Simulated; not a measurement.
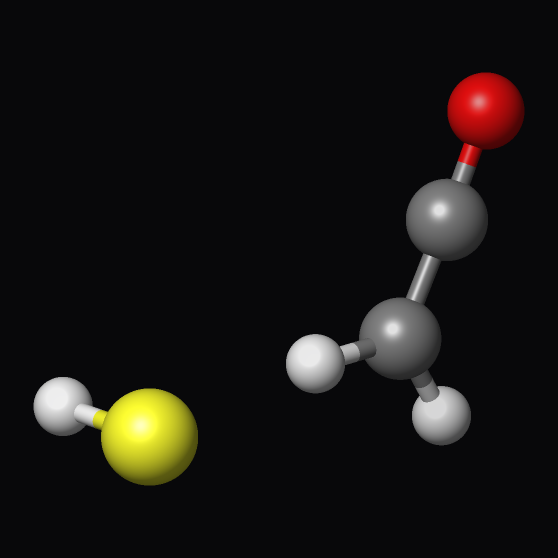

A ball-and-stick model of a molecule. Every bond is drawn as one stick, whatever its order. Colours: carbon grey, oxygen red, sulfur yellow, hydrogen white.

The species has charge −1 and is a spin singlet. Computed geometry: PBE0-D4/def2-TZVPD optimisation. No frequency run is at hand to confirm it as a minimum.

Description:

The species is C2H3OS(-). Judged by distances it falls into 2 fragments: C2H2O, HS. The point group is C1. Coordination: 1 C trigonal planar; 1 C linear.

Timing: the PBE0-D4/def2-TZVPD run behind this (7 atoms in its input) took 44 s of wall time on 2 threads of Arm Neoverse V2. The host was shared, so the time is rough. The program was a development build.
